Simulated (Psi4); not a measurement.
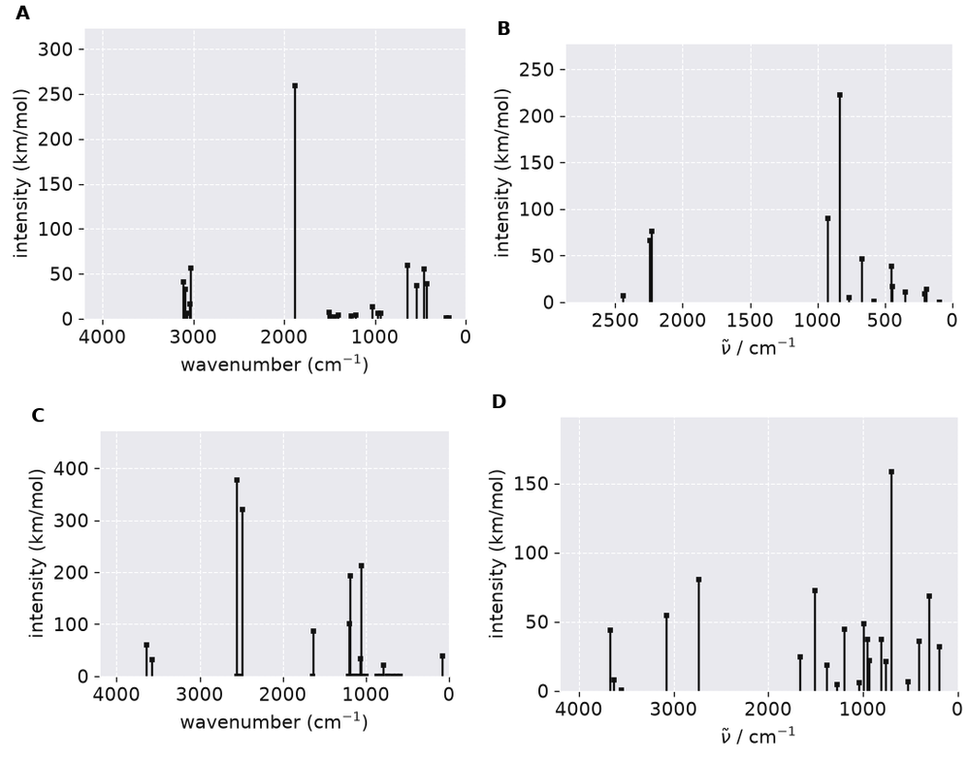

Unscaled harmonic wavenumbers and double-harmonic intensities, PBE0/def2-TZVP (dispersion D4), Psi4 1.11, at a geometry relaxed at this level, isolated molecule. Modes within 2 cm⁻¹ of each other count as one line, with their intensities summed.

> Assign the panels.
1. C₂H₆Zn, SMILES C[CH2][ZnH], singlet
2. CH₅BN₂, SMILES N[C@H]1BN1
3. B₂N₂H₈, SMILES [BH2-]1[NH2+][BH2-][NH2+]1
4. SiH₄Se₂, SMILES [SeH][SiH2][SeH]

A: 1 (most intense lines at 1880.5, 639.0 and 3026.7 cm⁻¹)
B: 4 (most intense lines at 832.6, 922.5 and 2230.8 cm⁻¹)
C: 3 (most intense lines at 2553.1, 2487.3 and 1050.9 cm⁻¹)
D: 2 (most intense lines at 700.0, 2732.9 and 1507.6 cm⁻¹)

Time and hardware: of two of the runs behind this (Psi4), the shorter needed 7.8 min of wall time and the longer 18 min, on 1 to 2 threads of Intel Xeon Platinum 8259CL (Skylake/Cascade Lake). Shared hosts.
